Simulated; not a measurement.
**Nudged elastic band, with input and output: BSiH5Cl2 (part 2 of 2)**

The same run, continued: BSiH5Cl2; RHF/cc-pVDZ. One setting was made poor on purpose. It belongs to a series of runs on one base structure; here: band between the two ends.

Geometry of the input (Å):
```
B  -0.0795  -1.3505  -0.1446
Cl -0.4146  -2.4046  1.2163
Cl 1.5733  -1.0170  -0.6319
H  -0.9759  -0.8569  -0.7427
Si 0.6011  3.3141  1.2279
H  2.0174  3.5097  1.6279
H  0.4963  3.3160  -0.2543
H  -0.2311  4.4095  1.7846
H  0.1146  2.0120  1.7536
```

Log, continued:
```
NEB iter  52: max|band force component| = 3.744e-1 eV/Å  barrier→ = 2.7959 eV  barrier← = 1.6223 eV  CI = image 4  Δτ_max = 0.0250 Å  (172 SCF iters)
NEB iter  53: max|band force component| = 4.830e-1 eV/Å  barrier→ = 2.7959 eV  barrier← = 1.6223 eV  CI = image 4  Δτ_max = 0.0125 Å  (172 SCF iters)
NEB iter  54: max|band force component| = 3.566e-1 eV/Å  barrier→ = 2.7959 eV  barrier← = 1.6223 eV  CI = image 4  Δτ_max = 0.0125 Å  (172 SCF iters)
NEB iter  55: max|band force component| = 7.227e-2 eV/Å  barrier→ = 2.7959 eV  barrier← = 1.6223 eV  CI = image 4  Δτ_max = 0.0250 Å  (170 SCF iters)
NEB iter  56: max|band force component| = 2.398e-1 eV/Å  barrier→ = 2.7959 eV  barrier← = 1.6223 eV  CI = image 4  Δτ_max = 0.0125 Å  (186 SCF iters)
NEB iter  57: max|band force component| = 1.505e-1 eV/Å  barrier→ = 2.7959 eV  barrier← = 1.6223 eV  CI = image 4  Δτ_max = 0.0125 Å  (179 SCF iters)
NEB iter  58: max|band force component| = 3.751e-1 eV/Å  barrier→ = 2.7959 eV  barrier← = 1.6223 eV  CI = image 4  Δτ_max = 0.0063 Å  (176 SCF iters)
NEB iter  59: max|band force component| = 1.655e-1 eV/Å  barrier→ = 2.7959 eV  barrier← = 1.6223 eV  CI = image 4  Δτ_max = 0.0031 Å  (171 SCF iters)
the calculation of the forces begins
reference -33621.10568635 eV, -1235.5528447696 hartree; 29, 29 occupied and 64, 64 virtual orbitals, 1042 factors
1039 factors; integrals over basis functions are off by at most 1.1e-3 eV
mean field -33619.50523202 eV, -1235.4940291578 hartree, gradient 5.5e-5 eV, S^2 0.000000; 1 other end points of the search recorded, 0 dependent functions left out
the calculation of the forces begins
reference -33619.50523202 eV, -1235.4940291578 hartree; 29, 29 occupied and 64, 64 virtual orbitals, 1039 factors
NEB iter  60: max|band force component| = 4.454e-2 eV/Å  barrier→ = 2.7959 eV  barrier← = 1.6223 eV  CI = image 4  Δτ_max = 0.0000 Å  (469 SCF iters)
```

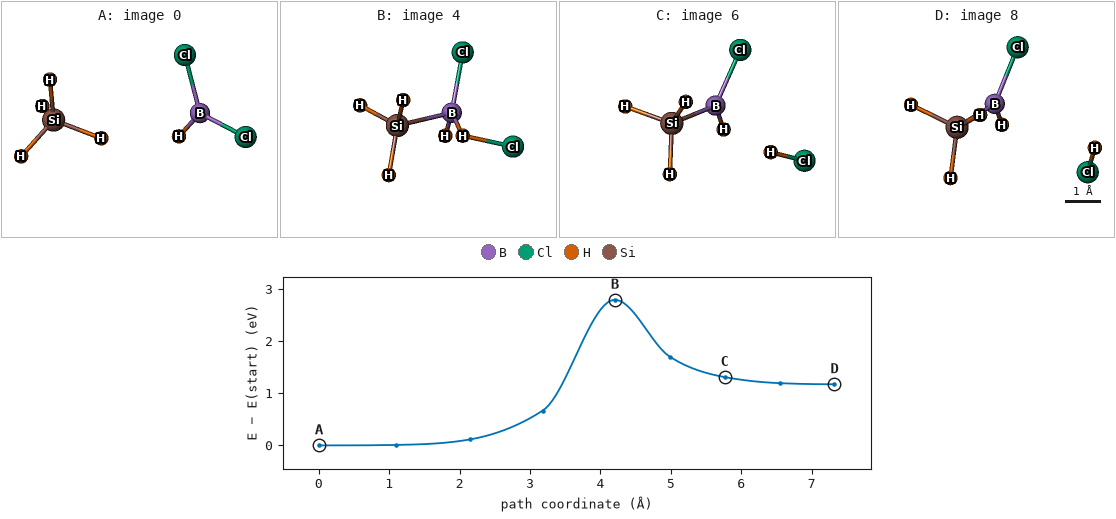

**Figure 1.** Images of the last band (counted from 0; ball-and-stick, seen at a tilt) above the energy along the path; the line is a cubic interpolation that uses the forces. The highest image is number 4, 2.796 eV above the start and 1.622 eV above the end (the climbing image); the end lies 1.174 eV above the start. The path is 7.32 Å long. The band converged in 60 iterations.

```
Total energy: -33619.50523202 eV, -1235.4940291578 hartree
Atom 0 at     0.197594     0.303857     0.157122 Å, force    -0.000000    -0.000009    -0.000004 eV/Å
Atom 1 at    -0.210943    -0.733204     2.077183 Å, force    -0.000002    -0.000002    -0.000001 eV/Å
Atom 2 at     1.703124    -0.354197    -0.546295 Å, force     0.000001     0.000007     0.000006 eV/Å
Atom 3 at    -0.840779     0.187584    -0.401987 Å, force     0.000000     0.000001    -0.000001 eV/Å
Atom 4 at     0.476436     2.384992     0.737563 Å, force    -0.000001     0.000000     0.000001 eV/Å
Atom 5 at     1.720619     2.631211     1.503148 Å, force     0.000001    -0.000001    -0.000003 eV/Å
Atom 6 at     0.584813     2.896220    -0.648956 Å, force    -0.000002     0.000000    -0.000001 eV/Å
Atom 7 at    -0.696769     2.972178     1.429405 Å, force     0.000001     0.000001     0.000002 eV/Å
Atom 8 at     0.167603     0.643660     1.529617 Å, force     0.000002     0.000003    -0.000000 eV/Å
Dipole moment:    -0.105927     0.552100     0.011145 e Å
this run last wrote the band of iteration 60 to [file]
```

The last band as extended XYZ (Å, eV, eV/Å):
```
9
Properties=species:S:1:pos:R:3:forces:R:3 image=0 energy=-33622.30108
B    -0.0795   -1.3505   -0.1446    0.0110   0.0089   0.0022
Cl   -0.4146   -2.4046    1.2163    0.0125   0.0133  -0.0235
Cl    1.5733   -1.0170   -0.6319   -0.0204  -0.0134   0.0163
H    -0.9759   -0.8569   -0.7427   -0.0024  -0.0088   0.0063
Si    0.6011    3.3141    1.2279    0.0099  -0.0165  -0.0213
H     2.0174    3.5097    1.6279    0.0162   0.0032   0.0039
H     0.4963    3.3160   -0.2543   -0.0002   0.0005  -0.0036
H    -0.2311    4.4095    1.7846   -0.0181   0.0289   0.0147
H     0.1146    2.0120    1.7536   -0.0086  -0.0162   0.0050
9
Properties=species:S:1:pos:R:3:forces:R:3 image=1 energy=-33622.29173
B    -0.0363   -0.9888   -0.0559    0.0109  -0.0144  -0.0125
Cl   -0.3907   -1.9948    1.3347   -0.0053  -0.0153   0.0083
Cl    1.5757   -0.9633   -0.7484   -0.0015  -0.0016   0.0002
H    -0.8917   -0.3250   -0.5364   -0.0087  -0.0028  -0.0073
Si    0.5709    3.0445    1.1680    0.0030   0.0086   0.0080
H     1.9187    3.4359    1.6543   -0.0059   0.0052  -0.0017
H     0.5664    3.0037   -0.3173   -0.0002   0.0002   0.0018
H    -0.4414    4.0236    1.6411    0.0074   0.0049   0.0036
H     0.2303    1.6965    1.6967    0.0004   0.0153  -0.0004
9
Properties=species:S:1:pos:R:3:forces:R:3 image=2 energy=-33622.18430
B     0.0022   -0.6359    0.0717   -0.0221  -0.1031  -0.0412
Cl   -0.3352   -1.5444    1.5363   -0.0044  -0.0875  -0.0536
Cl    1.6033   -0.6726   -0.6540   -0.0133  -0.0567  -0.0047
H    -0.8626   -0.0188   -0.4533    0.0008  -0.0658  -0.0138
Si    0.5429    2.7752    1.0626    0.0242   0.0109   0.0068
H     1.8587    3.1626    1.6246    0.0170   0.0930   0.0063
H     0.5665    2.8799   -0.4196   -0.0044   0.0109   0.0359
H    -0.5464    3.6139    1.6139   -0.0034   0.1229   0.0216
H     0.2724    1.3724    1.4546    0.0056   0.0753   0.0426
9
Properties=species:S:1:pos:R:3:forces:R:3 image=3 energy=-33621.63140
B     0.0736   -0.2120    0.2438   -0.1155  -0.5281   0.1181
Cl   -0.2730   -1.1483    1.7395   -0.0369  -0.3649  -0.2613
Cl    1.6613   -0.3959   -0.5567   -0.0297  -0.0708   0.0401
H    -0.8350    0.1952   -0.4035    0.0120  -0.0420   0.0378
Si    0.5051    2.5444    0.9304    0.0171   0.1622   0.1483
H     1.7880    2.8205    1.6049    0.0556   0.2314   0.0463
H     0.5761    2.8215   -0.5221   -0.0296  -0.1160   0.0639
H    -0.6645    3.2026    1.5463    0.0173   0.2456   0.0568
H     0.2701    1.1042    1.2544    0.1096   0.4826  -0.2499
9
Properties=species:S:1:pos:R:3:forces:R:3 image=4 energy=-33619.50523
B     0.1976    0.3039    0.1571    0.0000   0.0000   0.0000
Cl   -0.2109   -0.7332    2.0772    0.0000   0.0000   0.0000
Cl    1.7031   -0.3542   -0.5463    0.0000   0.0000   0.0000
H    -0.8408    0.1876   -0.4020    0.0000   0.0000   0.0000
Si    0.4764    2.3850    0.7376    0.0000   0.0000   0.0000
H     1.7206    2.6312    1.5031    0.0000   0.0000   0.0000
H     0.5848    2.8962   -0.6490    0.0000   0.0000   0.0000
H    -0.6968    2.9722    1.4294    0.0000   0.0000   0.0000
H     0.1676    0.6437    1.5296    0.0000   0.0000   0.0000
9
Properties=species:S:1:pos:R:3:forces:R:3 image=5 energy=-33620.59682
B     0.2467    0.5024   -0.1232    0.0671   0.2504  -0.3628
Cl   -0.2647   -0.7454    2.4107   -0.0684  -0.0593   0.3375
Cl    1.6834   -0.4156   -0.5958   -0.0060  -0.0330  -0.0933
H    -0.8230    0.0846   -0.4339    0.0350  -0.0984  -0.0788
Si    0.4977    2.4182    0.5756    0.0195   0.0381  -0.1583
H     1.7207    2.6107    1.4027   -0.0136  -0.0425  -0.0665
H     0.6201    3.1222   -0.7232    0.0463   0.3093  -0.0382
H    -0.6712    2.9435    1.3381    0.0159  -0.0611  -0.0668
H     0.0919    0.4119    1.9858   -0.0957  -0.3035   0.5273
9
Properties=species:S:1:pos:R:3:forces:R:3 image=6 energy=-33620.98914
B     0.2477    0.5455   -0.3089    0.0035   0.0177  -0.0664
Cl   -0.3780   -0.8056    2.6200   -0.0405  -0.0288   0.0617
Cl    1.6742   -0.4239   -0.7084    0.0030   0.0042  -0.0412
H    -0.8113    0.0641   -0.5678    0.0088  -0.0046  -0.0534
Si    0.4993    2.4411    0.4285   -0.0013   0.0083  -0.0446
H     1.7085    2.5372    1.2950   -0.0083  -0.0257  -0.0272
H     0.6607    3.3398   -0.7457    0.0144   0.0801   0.0006
H    -0.6755    2.8903    1.2286   -0.0061  -0.0225  -0.0330
H     0.1761    0.3438    2.5954    0.0263  -0.0287   0.2034
9
Properties=species:S:1:pos:R:3:forces:R:3 image=7 energy=-33621.10569
B     0.2359    0.5853   -0.4678   -0.0005   0.0027  -0.0135
Cl   -0.4582   -0.6869    2.6763   -0.0071   0.0118   0.0063
Cl    1.6677   -0.3776   -0.8753    0.0002   0.0032  -0.0127
H    -0.8150    0.1062   -0.7660    0.0003   0.0026  -0.0169
Si    0.4738    2.4372    0.3704   -0.0023  -0.0005  -0.0058
H     1.6353    2.4491    1.3044   -0.0069  -0.0069   0.0002
H     0.7300    3.4219   -0.7189    0.0060   0.0062   0.0008
H    -0.7404    2.8637    1.1188   -0.0062  -0.0022  -0.0111
H     0.3727    0.1334    3.1950    0.0165  -0.0170   0.0528
9
Properties=species:S:1:pos:R:3:forces:R:3 image=8 energy=-33621.12753
B     0.2216    0.6405   -0.5517   -0.0124  -0.0069  -0.0093
Cl   -0.5228   -0.4911    2.8693    0.0004   0.0014   0.0000
Cl    1.6739   -0.2952   -0.9554    0.0117  -0.0025   0.0073
H    -0.8140    0.1402   -0.8712   -0.0002   0.0114   0.0043
Si    0.4265    2.4730    0.3356   -0.0132  -0.0076  -0.0059
H     1.4412    2.4105    1.4220    0.0158   0.0034   0.0153
H     0.8952    3.4471   -0.6910    0.0004   0.0032  -0.0091
H    -0.8608    2.9611    0.8988   -0.0042   0.0034  -0.0001
H     0.6407   -0.3539    3.3804    0.0017  -0.0057  -0.0025
```

Results in brief:

```json
{"quantity": "outcome", "value": "converged"}
{"quantity": "highest image above the start", "value": "2.796 eV"}
{"quantity": "highest image above the end", "value": "1.622 eV"}
{"quantity": "hardware", "value": "2 threads of Arm Neoverse V1, 24 GiB of memory available, shared host"}
{"quantity": "wall time", "value": "8.8 min (CPU time 16 min)"}
{"quantity": "peak memory", "value": "0.19 GiB"}
```

Remarks:

A deliberately poor setting: spring. Whether the highest image is a saddle point, and of what order, was not checked.
